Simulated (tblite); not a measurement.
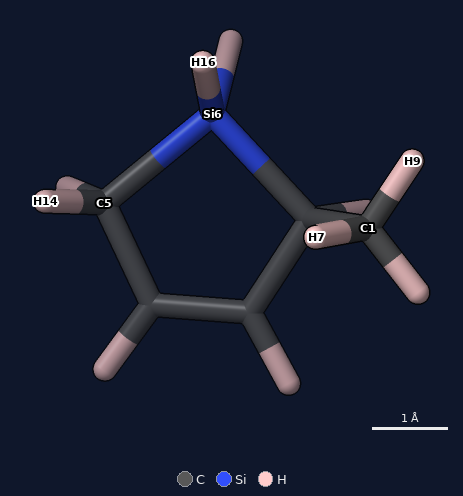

The input geometry (stick view, seen at a tilt; atoms are numbered from 1 in the order of the input). Bond lengths as drawn: C–C 1.32 to 1.53 Å, C–H 1.08 to 1.10 Å, C–Si 1.91 to 1.92 Å and H–Si 1.47 Å.

# Run report: C5H10Si, molecular dynamics (part 1 of 2)

System: C5H10Si.
Method: GFN2-xTB Langevin dynamics, gas phase (tblite 0.8.0).

**The input**
```
{"job": {"kind": "md", "xc": "GFN2-xTB", "basis": "xTB", "temperature": 400, "steps": 2000, "every": 50}, "charge": 0, "multiplicity": 1}
C      2.017356    -0.319955     0.193170
C      0.737179    -0.164830    -0.628714
C     -0.244718    -1.252863    -0.293183
C     -1.455048    -0.929403     0.126173
C     -1.823724     0.520339     0.240692
Si    -0.241978     1.446585    -0.286266
H      1.795973    -0.252041     1.256219
H      2.484622    -1.286284     0.005397
H      2.731728     0.460688    -0.060193
H      1.010714    -0.257350    -1.685894
H      0.080358    -2.279366    -0.393983
H     -2.198047    -1.670128     0.388186
H     -2.679812     0.736342    -0.400942
H     -2.144410     0.744671     1.259677
H     -0.423337     2.270153    -1.485167
H      0.345545     2.242385     0.794911
```

The first line tells a small driver script what to run in tblite; the rest is the geometry in Å.

Launch command:
```bash
OMP_NUM_THREADS=1 python <driver script> task.json out
```

**The program's output**
```
t/fs     T/K      E/eV
    0.0   325.3   -476.12484
   25.0   199.0   -475.67469
   50.0   273.7   -475.66165
   75.0   380.2   -475.70009
  100.0   337.3   -475.45991
  125.0   218.2   -475.50550
  150.0   283.3   -475.58274
  175.0   318.3   -475.52623
  200.0   365.6   -475.38989
  225.0   331.6   -475.33636
  250.0   380.4   -475.14039
  275.0   568.5   -475.33348
  300.0   508.0   -475.30027
  325.0   331.6   -475.03296
  350.0   451.8   -475.05238
  375.0   603.8   -475.34643
  400.0   446.6   -474.93593
  425.0   521.6   -475.08991
  450.0   531.5   -475.11862
  475.0   359.3   -474.92896
  500.0   562.1   -475.31211
  525.0   547.2   -475.27077
  550.0   678.7   -475.12934
  575.0   464.7   -474.83536
  600.0   768.8   -474.94808
  625.0   698.5   -474.62889
  650.0   704.7   -474.77625
  675.0   743.4   -475.05795
  700.0   737.9   -474.95988
  725.0   525.3   -474.58669
  750.0   464.0   -474.90846
  775.0   513.4   -475.08787
  800.0   302.6   -474.73367
  825.0   515.9   -474.94082
  850.0   458.6   -475.16971
  875.0   388.1   -475.20765
  900.0   434.2   -475.45432
  925.0   395.8   -475.24162
  950.0   389.9   -475.67641
  975.0   396.5   -475.70217
 1000.0   373.9   -475.29575
```

**Trajectory as extended XYZ (Å, eV, eV/Å), 29 of the 41 frames kept, from step=0 to step=40**
```
16
Properties=species:S:1:pos:R:3:forces:R:3 step=0 time_fs=0.0 energy=-476.12484 temperature=325.3
C     2.0174   -0.3200    0.1932   -0.0026   0.0015  -0.0002
C     0.7372   -0.1648   -0.6287   -0.0007   0.0028   0.0021
C    -0.2447   -1.2529   -0.2932    0.0061  -0.0020   0.0010
C    -1.4550   -0.9294    0.1262   -0.0007  -0.0046   0.0000
C    -1.8237    0.5203    0.2407    0.0034  -0.0027   0.0013
Si   -0.2420    1.4466   -0.2863    0.0029  -0.0015  -0.0023
H     1.7960   -0.2520    1.2562    0.0046   0.0038   0.0031
H     2.4846   -1.2863    0.0054   -0.0020  -0.0049  -0.0073
H     2.7317    0.4607   -0.0602   -0.0050   0.0006   0.0018
H     1.0107   -0.2574   -1.6859   -0.0008  -0.0009   0.0041
H     0.0804   -2.2794   -0.3940   -0.0001  -0.0017   0.0011
H    -2.1980   -1.6701    0.3882   -0.0032  -0.0028  -0.0036
H    -2.6798    0.7363   -0.4009   -0.0037   0.0033   0.0023
H    -2.1444    0.7447    1.2597    0.0034   0.0044  -0.0041
H    -0.4233    2.2702   -1.4852   -0.0004   0.0017  -0.0040
H     0.3455    2.2424    0.7949   -0.0012   0.0029   0.0048
16
Properties=species:S:1:pos:R:3:forces:R:3 step=1 time_fs=25.0 energy=-475.67469 temperature=199.0
C     2.0481   -0.2561    0.2334    0.3511  -1.1157  -3.8448
C     0.7418   -0.1595   -0.6541    0.2348  -0.5507   0.4909
C    -0.2521   -1.2757   -0.3079   -0.1179  -0.0199   0.0051
C    -1.4964   -0.9688    0.1137    1.9870   0.9618  -0.4597
C    -1.8120    0.5441    0.2755   -0.0685  -1.6835  -0.1900
Si   -0.2483    1.4347   -0.3007    0.1108   0.5582  -0.1686
H     1.7481   -0.1910    1.2172    0.0426   0.6549   1.8605
H     2.5473   -1.2603    0.0752   -0.6266   0.8327   0.1930
H     2.7671    0.4710   -0.2271   -0.6600  -0.3108   1.2166
H     1.0488   -0.2582   -1.7115   -0.1436  -0.0284   0.3644
H     0.1781   -2.3024   -0.4457   -0.8133   0.9184   0.2727
H    -2.1975   -1.7085    0.4393   -0.2783  -0.0843  -0.0630
H    -2.7137    0.7988   -0.2786   -0.0373  -0.0475   0.0753
H    -2.0064    0.6892    1.3348   -0.1786   0.2089   0.0509
H    -0.3741    2.3256   -1.5002    0.0104  -0.3382   0.4737
H     0.1947    2.1709    0.9026    0.1874   0.0443  -0.2769
16
Properties=species:S:1:pos:R:3:forces:R:3 step=3 time_fs=75.0 energy=-475.70009 temperature=380.2
C     2.0775   -0.1262    0.1310   -1.3982  -2.2378  -0.8155
C     0.7769   -0.1433   -0.6853   -1.8959   0.7660   1.0110
C    -0.2100   -1.2796   -0.3104    0.9966   1.7114  -0.2619
C    -1.4061   -0.9917    0.1578    0.0001  -0.9850   0.5116
C    -1.8206    0.4202    0.2669   -1.2866   0.2020   0.1021
Si   -0.3109    1.4397   -0.2374    0.0042  -0.4963  -1.3584
H     1.8346   -0.2277    1.1763    0.3007   0.3141   0.2262
H     2.5996   -1.0156   -0.2126    0.5095  -0.1761   0.3985
H     2.6233    0.7085   -0.1641    0.9181   1.3877   0.0965
H     1.0138   -0.2294   -1.7368    0.0704   0.0202  -0.2784
H     0.1677   -2.2334   -0.5034    0.2504  -1.3836  -0.0170
H    -2.1118   -1.7746    0.4883    0.3919   0.4360  -0.3291
H    -2.7081    0.4946   -0.3781    0.2570   0.3600  -0.3192
H    -2.2778    0.6545    1.2360    0.4676  -0.0852   0.1783
H    -0.6324    2.1743   -1.5346    0.2728  -0.1428   0.8539
H     0.2011    2.1124    0.9431    0.1414   0.3093   0.0015
16
Properties=species:S:1:pos:R:3:forces:R:3 step=4 time_fs=100.0 energy=-475.45991 temperature=337.3
C     2.0726   -0.0934    0.0717   -0.5620  -2.5815  -1.9352
C     0.7873   -0.0691   -0.7275   -1.9648   1.0266   0.3663
C    -0.1161   -1.1882   -0.3265   -0.8133  -1.1854  -0.2237
C    -1.3453   -1.0093    0.1733    0.8203  -1.0139   0.4460
C    -1.8583    0.3779    0.3439   -2.0081   0.0885   0.3772
Si   -0.3693    1.3691   -0.2389    0.6359   1.2577   0.8290
H     1.8409   -0.2336    1.0929    0.0350  -0.2990   0.9741
H     2.5065   -1.0258   -0.4156    0.6876   1.2204   1.2731
H     2.5902    0.8030   -0.0680    1.1302   0.8918  -0.3031
H     0.9711   -0.0889   -1.7944    0.2580  -0.1242  -0.2397
H     0.1862   -2.2214   -0.5366    0.2354   0.3488   0.2330
H    -1.8582   -1.9171    0.5633   -0.0484   0.9617  -0.4689
H    -2.8356    0.5098   -0.2375    1.3033  -0.1281   0.2388
H    -2.2432    0.6087    1.3812    0.7916  -0.3456  -0.7363
H    -0.5796    2.4117   -1.1995   -0.2633   0.2714  -0.6840
H     0.2787    2.1557    0.8670   -0.2373  -0.3892  -0.1464
16
Properties=species:S:1:pos:R:3:forces:R:3 step=6 time_fs=150.0 energy=-475.58274 temperature=283.3
C     2.1079   -0.1089   -0.2015   -2.1920   3.0134   1.5627
C     0.6731   -0.0191   -0.7694   -0.2900  -0.4746   0.7012
C    -0.1069   -1.2482   -0.2710    0.2947   1.3682  -1.3064
C    -1.2629   -1.0886    0.3265   -0.3468   0.8043  -0.7712
C    -1.7628    0.3183    0.4467   -0.0436  -0.3950   1.4596
Si   -0.4156    1.4291   -0.2038    0.2429   0.8208  -0.9487
H     2.0415   -0.2999    0.8790    0.0724  -0.2329  -0.3625
H     2.5915   -0.8360   -0.7032    1.9040  -2.1518  -1.3188
H     2.5748    0.8860   -0.2753    0.1504  -0.4905  -0.2899
H     0.6746    0.0462   -1.8695    0.3045  -0.5628   0.2600
H     0.1943   -2.1772   -0.6409    0.7724  -1.2953  -0.0226
H    -1.9198   -1.9028    0.5179   -0.2892  -0.3922   0.4890
H    -2.6727    0.4680   -0.0610   -1.1313  -0.1229  -1.0411
H    -2.0747    0.4880    1.4737    0.2490   0.2600   0.4600
H    -0.7444    2.3398   -1.3718   -0.0224  -0.5263   0.5009
H     0.1670    2.2979    0.7701    0.3249   0.3776   0.6276
16
Properties=species:S:1:pos:R:3:forces:R:3 step=7 time_fs=175.0 energy=-475.52623 temperature=318.3
C     2.1511   -0.0230   -0.2627    0.3465  -0.3352  -2.6092
C     0.7166   -0.0592   -0.7713   -1.5782  -0.7842   0.4278
C    -0.0664   -1.2538   -0.2682   -1.5283   0.7768   1.2765
C    -1.2792   -1.0353    0.3114    1.9622  -0.8299  -0.0669
C    -1.8521    0.3356    0.5357    1.5772  -0.5684  -1.6555
Si   -0.4451    1.3871   -0.2235    0.5134   0.1410   0.8896
H     2.3634   -0.0007    0.7741   -0.3564   0.1187   0.7852
H     2.7336   -0.8728   -0.7283   -0.4936   0.7691   0.5497
H     2.4322    0.8933   -0.7769    1.0906   0.1276   0.4871
H     0.7202   -0.1436   -1.8718    0.3015   0.1563   0.2452
H     0.4315   -2.2181   -0.2467   -0.3185   0.0933  -0.2101
H    -1.7650   -1.8438    0.8282   -0.3160  -0.3279  -0.1789
H    -2.8166    0.4071    0.1082   -0.9116   0.1971  -1.1433
H    -2.0849    0.4718    1.5380    0.2122   0.3022   2.1035
H    -0.9091    2.2074   -1.2914   -0.2753   0.4507  -0.7461
H     0.2665    2.2728    0.7441   -0.2257  -0.2872  -0.1546
16
Properties=species:S:1:pos:R:3:forces:R:3 step=9 time_fs=225.0 energy=-475.33636 temperature=331.6
C     2.1008   -0.0187   -0.4812    0.8834  -1.0255  -0.4547
C     0.6419   -0.1075   -0.8118   -1.9054   0.2872   1.3655
C    -0.1121   -1.2665   -0.1307    4.2237  -0.3132  -1.3083
C    -1.2344   -1.0692    0.4279   -3.8390   1.3372   2.1167
C    -1.8864    0.3555    0.4260    0.4116  -0.7215   0.1284
Si   -0.3651    1.4182   -0.1672   -0.6403   0.4653  -0.7399
H     2.1189    0.1011    0.6078    0.5928   0.0803  -0.2834
H     2.5647   -1.0588   -0.7318   -0.1707   1.9774   0.2564
H     2.6134    0.8738   -0.9966   -0.6446  -1.6545   0.7314
H     0.3754   -0.3265   -1.8068    0.4147   0.2556  -1.7401
H     0.4301   -2.2265   -0.1615   -0.4469   0.3957   0.1657
H    -1.7081   -1.8255    1.0630   -0.1856   0.1637  -0.5683
H    -2.8672    0.3970   -0.1546    1.4443  -0.1174   0.5957
H    -2.1279    0.6084    1.4803   -0.0546  -0.1471  -0.6092
H    -0.6228    2.4125   -1.2982    0.0524  -0.5892   0.6302
H     0.2555    2.2057    0.9399   -0.1356  -0.3941  -0.2862
16
Properties=species:S:1:pos:R:3:forces:R:3 step=10 time_fs=250.0 energy=-475.14039 temperature=380.4
C     2.1857   -0.0773   -0.5087   -1.0591  -1.7584  -3.0343
C     0.6559   -0.0927   -0.7848   -0.5717   0.4154  -1.0114
C    -0.0955   -1.2066   -0.1648   -1.2612   0.7435   1.5473
C    -1.2643   -0.9713    0.4429    1.0499   0.7545  -1.0874
C    -1.8834    0.3946    0.4702    0.5450  -0.2637  -2.3400
Si   -0.4077    1.3765   -0.1532    1.1291   0.1460   0.6741
H     2.4801    0.0274    0.5144    0.0485   0.2107   0.0895
H     2.3329   -1.1445   -0.9168    1.1235   1.3601   0.9884
H     2.6597    0.6274   -1.2633   -0.3304  -0.7228   1.4018
H     0.5241   -0.3924   -1.8808    0.3492   1.0648   0.7855
H     0.3156   -2.1696   -0.1498    0.5227  -1.1865  -0.1004
H    -1.8164   -1.7266    0.8766   -0.9518  -1.5574   0.7824
H    -2.5904    0.5414   -0.3649   -0.3955  -0.6184   0.4255
H    -2.3810    0.5757    1.3760   -0.4195   0.4517   1.0290
H    -0.4886    2.4488   -1.0963   -0.2392   0.4586  -0.3538
H     0.1881    1.6910    1.1344    0.4604   0.5020   0.2037
16
Properties=species:S:1:pos:R:3:forces:R:3 step=11 time_fs=275.0 energy=-475.33348 temperature=568.5
C     2.1497   -0.1208   -0.5351   -1.8212   0.0703  -0.6936
C     0.5914   -0.1182   -0.7777    0.4920   0.1326   0.1314
C    -0.0903   -1.2510   -0.0773   -2.1874  -0.5989   1.3085
C    -1.3513   -1.0503    0.4081    1.2221  -1.1383  -0.7258
C    -1.8372    0.3584    0.3575    0.6365   0.0962   1.1363
Si   -0.3453    1.4557   -0.1123    0.7065   0.5710  -0.9007
H     2.4652    0.0031    0.5005   -0.3329   0.1564  -0.2724
H     2.4630   -1.0622   -0.9062    0.6975  -0.9888  -0.0967
H     2.5482    0.6227   -1.1986    0.4391   0.5206   0.1064
H     0.3500   -0.3145   -1.8857    0.6816   0.5381   1.2662
H     0.3927   -2.2214    0.0670   -0.0714   0.3528  -0.4265
H    -2.0998   -1.8442    0.7602    1.5276   1.0798  -0.3495
H    -2.7113    0.4168   -0.2472   -0.6293   0.3867  -0.4529
H    -2.0930    0.6242    1.3789   -0.5948   0.0704   0.2649
H    -0.8577    2.3564   -1.1820    0.2075  -0.1193   0.1495
H     0.5879    2.4233    0.7371   -0.9733  -1.1296  -0.4452
16
Properties=species:S:1:pos:R:3:forces:R:3 step=13 time_fs=325.0 energy=-475.03296 temperature=331.6
C     2.1018   -0.1369   -0.3279    1.4274   1.4085  -0.3501
C     0.7130   -0.1231   -0.8622   -3.1107  -0.3308   0.6092
C    -0.2426   -1.2373   -0.2058    3.1331   0.5785  -1.0534
C    -1.2703   -0.9694    0.5439   -0.1885   2.0329  -0.5164
C    -1.8181    0.4170    0.4513   -1.4541   0.4680   0.4853
Si   -0.3902    1.3820   -0.2659    2.0771  -0.2567   1.1340
H     2.0533   -0.0129    0.7295    0.2618  -0.4507   0.8106
H     2.7492   -0.9255   -0.6640   -0.2677  -1.0642   0.2446
H     2.7441    0.7317   -0.6684   -1.1670  -0.2171   0.0765
H     0.7445   -0.1800   -1.9405   -0.1815  -0.3053  -0.3470
H     0.1434   -2.2193   -0.1486    0.6776  -0.9171  -0.2056
H    -1.5730   -1.5934    1.3109   -1.1309  -1.3442   0.7770
H    -2.8147    0.4521   -0.0978    1.1845  -0.0764   0.5591
H    -2.0024    0.8201    1.4651   -0.2680  -0.2246  -0.3519
H    -0.3653    2.3729   -1.2385   -0.4706   1.2222  -1.4174
H     0.3771    2.1014    0.8642   -0.5224  -0.5230  -0.4545
16
Properties=species:S:1:pos:R:3:forces:R:3 step=14 time_fs=350.0 energy=-475.05238 temperature=451.8
C     1.9529   -0.1868   -0.2027    4.5373  -0.7928  -1.1934
C     0.6373   -0.1091   -0.8132   -1.4514   0.8200  -0.2249
C    -0.1298   -1.2272   -0.2224   -1.2538   1.2565   0.6676
C    -1.2034   -0.9707    0.5042   -0.4959  -0.2273  -1.4895
C    -1.7542    0.4087    0.5297   -0.1030   0.2214  -1.0026
Si   -0.3536    1.4442   -0.3144   -1.1540   0.4044  -1.1198
H     2.0044   -0.2572    0.8561   -0.4548  -0.0518   0.8257
H     2.3829   -1.1202   -0.6326    0.0443  -0.0919   0.7076
H     2.8202    0.5016   -0.4728   -1.5119   0.1563  -0.0085
H     0.6588   -0.3497   -1.8710    0.2917   0.4245  -0.3892
H     0.1267   -2.2134   -0.3643    0.9701  -1.8296  -0.4203
H    -1.8693   -1.7919    0.6262   -0.4393  -0.4117   1.0372
H    -2.6647    0.4398   -0.1138    0.4260  -0.0842   0.4075
H    -2.0853    0.6146    1.5216   -0.1229   0.6228   0.6884
H    -0.9109    2.2057   -1.6820    0.6458  -0.7042   1.5959
H     0.3714    2.1917    0.7043    0.0718   0.2876  -0.0816
16
Properties=species:S:1:pos:R:3:forces:R:3 step=16 time_fs=400.0 energy=-474.93593 temperature=446.6
C     2.0803   -0.2741   -0.2366   -0.8575   1.5455   1.1071
C     0.6234   -0.1189   -0.8117    2.2120  -1.6928   0.3862
C    -0.2184   -1.2151   -0.2523   -1.2125   0.0632  -1.1435
C    -1.3293   -0.8863    0.3788   -1.9490  -1.2679   1.0310
C    -1.6333    0.5541    0.7769   -0.7394  -1.2785  -0.1685
Si   -0.3554    1.3572   -0.3549   -0.2110   3.6131   0.9165
H     1.9933    0.0577    0.8411    0.3829  -0.0056  -1.1560
H     2.6234   -1.1725   -0.1831   -0.6926  -2.2341  -0.0686
H     2.8566    0.2477   -0.7606   -0.1650   1.5514  -0.3142
H     0.5511   -0.2289   -1.8895    0.6639  -0.2083  -0.3271
H    -0.1988   -2.1390   -0.7983    0.5215  -0.6400   0.4661
H    -2.1281   -1.7139    0.5720    1.3631   1.4871   0.0176
H    -2.6590    0.7404    0.4213    0.2156   0.0780   0.0133
H    -1.7209    0.7039    1.8721    0.5933  -0.0248  -0.6328
H    -0.9326    1.9534   -1.6114    0.1276  -0.2362   0.5301
H     0.3097    2.4782    0.4686   -0.2529  -0.7500  -0.6572
16
Properties=species:S:1:pos:R:3:forces:R:3 step=17 time_fs=425.0 energy=-475.08991 temperature=521.6
C     2.0724   -0.3244   -0.2356    0.2672   1.6944  -1.0853
C     0.6018   -0.1639   -0.8849    0.9040  -0.9846   0.6644
C    -0.3381   -1.2356   -0.3161    1.0941   0.5075  -0.2071
C    -1.3448   -0.9144    0.4617   -0.7303   1.0227   1.2139
C    -1.6206    0.5630    0.7971    1.8412  -0.9504   1.6813
Si   -0.3233    1.4202   -0.3770   -2.2601   0.1509  -1.1160
H     2.0247   -0.0844    0.8237   -0.1111   0.7313  -0.0791
H     2.6344   -1.2367   -0.1840   -0.7313  -1.2246  -0.7474
H     2.8609    0.3353   -0.8026   -1.7362  -0.5218   1.1248
H     0.6732   -0.2342   -1.9835    0.1324  -0.2589   0.4170
H    -0.0442   -2.2519   -0.4313    0.1174  -0.6032  -0.3085
H    -1.9166   -1.6307    1.0640    0.1253   0.1024  -0.6401
H    -2.6952    0.7505    0.9204    0.5563   0.2487  -0.4796
H    -1.1708    0.6745    1.9004   -0.9530  -0.0959  -1.8341
H    -1.2116    2.0314   -1.5569    0.9403  -0.5265   0.9369
H     0.5192    2.3991    0.2021    0.5438   0.7080   0.4592
16
Properties=species:S:1:pos:R:3:forces:R:3 step=19 time_fs=475.0 energy=-474.92896 temperature=359.3
C     1.9215   -0.3424   -0.3797    1.9911  -2.2325   1.7829
C     0.5163   -0.3076   -0.9220    0.3956   2.0518  -0.2243
C    -0.3631   -1.2281   -0.2229   -1.3612  -2.0055   1.7819
C    -1.2770   -0.8300    0.6909    1.2979  -0.2379  -1.9111
C    -1.5422    0.6182    0.7777    0.5965   1.3031   1.1512
Si   -0.2570    1.4390   -0.4174   -0.7844   0.1084  -1.3596
H     1.9154   -0.4704    0.7044   -0.5928   0.2907   0.5211
H     2.4403   -1.3732   -0.5909   -0.4688   1.9449  -0.5804
H     2.5985    0.5308   -0.4545   -0.5063  -0.6612  -1.0291
H     0.6209   -0.6104   -1.9584   -0.4242   0.3836  -0.4245
H    -0.2015   -2.3247   -0.3745   -0.0732   0.9025   0.1287
H    -1.8990   -1.5117    1.2163   -0.2709  -0.4077   0.3153
H    -2.6052    0.8351    0.7874   -0.2530   0.0185  -0.8903
H    -1.3177    1.0269    1.7873    0.3454  -0.4353  -0.0387
H    -1.0945    1.9729   -1.8015    1.0191  -0.3231   1.5746
H     0.7551    2.3575    0.3615   -0.9109  -0.7003  -0.7976
16
Properties=species:S:1:pos:R:3:forces:R:3 step=20 time_fs=500.0 energy=-475.31211 temperature=562.1
C     2.0279   -0.4336   -0.4184   -1.3630  -0.0616   2.8658
C     0.5493   -0.2597   -0.8256    0.0358  -0.0240   0.9303
C    -0.4186   -1.2652   -0.1947    1.1539   0.7527  -0.2839
C    -1.3775   -0.7842    0.5666   -1.4664  -0.3738   1.8685
C    -1.5229    0.7037    0.8024   -0.8397  -0.3319  -1.8546
Si   -0.2650    1.3974   -0.4008    0.2076  -1.3341   0.8534
H     2.1661   -0.4041    0.7037   -0.6450  -0.3410  -0.6383
H     2.3911   -1.3847   -0.7061    0.5879  -0.5822  -0.6796
H     2.6047    0.4090   -0.6527    0.7890   0.7785  -1.3126
H     0.5750   -0.3492   -1.8843   -0.2323  -0.4177  -1.0953
H    -0.1496   -2.2880   -0.3712   -0.3827  -0.3565   0.1507
H    -2.0883   -1.3878    1.2254    0.9745   0.3849  -1.2337
H    -2.5191    1.1125    0.5822   -0.1976  -0.5881  -0.5677
H    -1.4855    0.9989    1.8013    0.8846   0.0716   1.8013
H    -0.6035    1.9913   -1.5978   -0.9487   0.9826  -1.9083
H     0.5598    2.2858    0.2598    1.4421   1.4405   1.1041
```

The tblite run behind this (16 atoms in its input) took 57 s of wall time on one thread (processor not recorded).
